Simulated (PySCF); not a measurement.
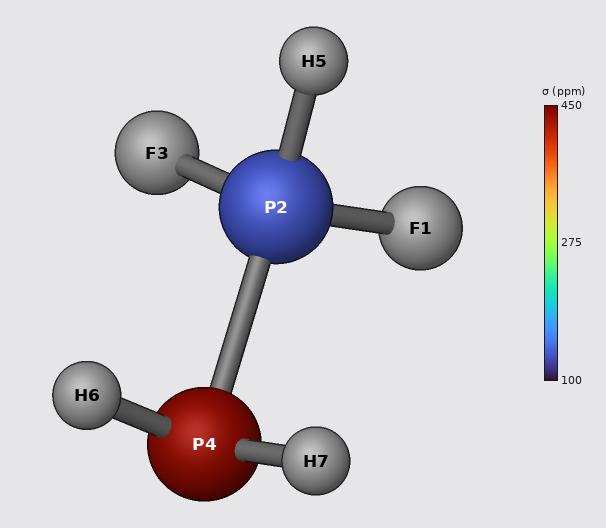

Atoms are coloured by their isotropic NMR shieldings (P only, the others grey). The species has charge +1 and is a spin singlet. The computed structure is the end point of a GFN2-xTB optimisation. No frequency run is at hand to confirm it as a minimum. Level of theory: GIAO PBE0/pcSseg-1 NMR shielding, non-relativistic, gas phase (PySCF 2.14.0).

List the isotropic NMR shieldings of the P atoms.

```tsv
atom	σ (ppm)
P2	134.2
P4	440.0
```

The geometry is semi-empirical. Around P such bond lengths and angles can be off by a tenth of an ångström or more and by several degrees, and values that hang on the shape move with them.

Cost: the PBE0/pcSseg-1 NMR shielding run behind this (7 atoms in its input) needed 5 s of wall time on one thread of Arm Neoverse V1, with a peak memory of 0.41 GiB. The host was shared with other jobs.
